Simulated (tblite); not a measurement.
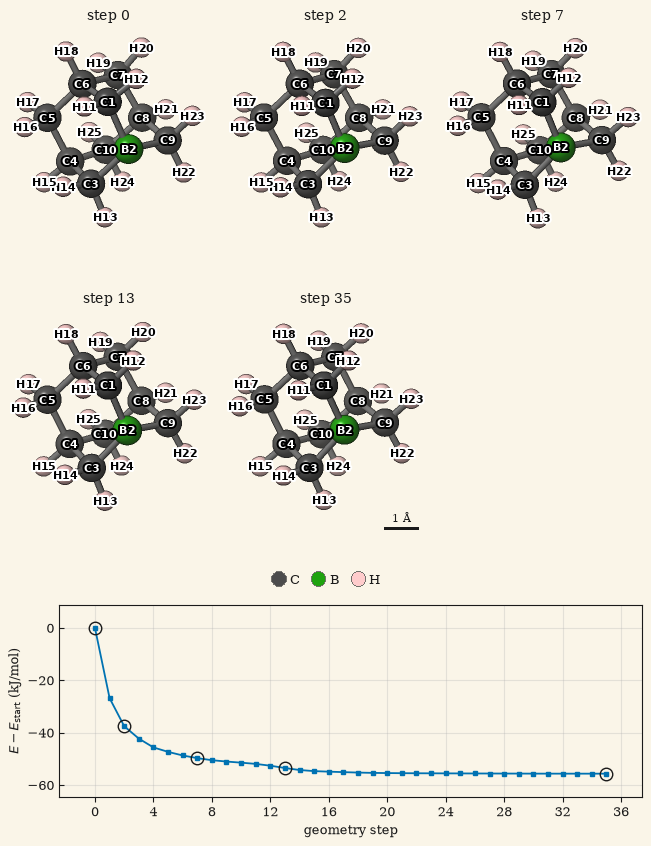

Frames of a relaxation of C9H15B, marked on the history of the run. The picture is a ball-and-stick view, seen at a tilt.

Level of theory: GFN2-xTB geometry optimisation, gas phase (tblite). 

What happens along the run?

H12 moves most after the best rigid fit: 0.25 Å. By element the largest moves are H 0.25 Å, B 0.12 Å, C 0.06 Å. Among the contacts that change: B2–C9 1.616 → 1.569 Å, C3–H14 1.125 → 1.090 Å, C1–B2 1.601 → 1.569 Å, C3–C4 1.523 → 1.552 Å. Bond angles that change, for instance: B2–C1–H12 107.4° → 116.2°, B2–C9–H23 108.4° → 116.3°, B2–C3–C4 105.2° → 98.8°. Over 35 geometry steps the energy falls by 55.6 kJ/mol. The run took 0.32 s on 1 thread of Arm Neoverse V1 (shared host). From step 0 to 2: B2 moves most (0.07 Å), energy −37.5 kJ/mol. From step 2 to 7: H12 moves most (0.09 Å), energy −12.2 kJ/mol. From step 7 to 13: H14 moves most (0.07 Å), energy −3.77 kJ/mol. From step 13 to 35: H atoms move most (0.08 Å), energy −2.16 kJ/mol.

```csv
step,"E − E(0), kJ/mol"
0,0.00
1,-26.77
2,-37.48
3,-42.21
4,-45.58
5,-47.28
6,-48.65
7,-49.68
8,-50.46
9,-50.98
10,-51.40
11,-51.87
13,-53.44
14,-54.21
15,-54.63
17,-55.02
18,-55.19
19,-55.31
21,-55.42
22,-55.45
23,-55.47
24,-55.49
26,-55.53
27,-55.55
28,-55.56
30,-55.59
31,-55.60
32,-55.60
34,-55.61
35,-55.61
```
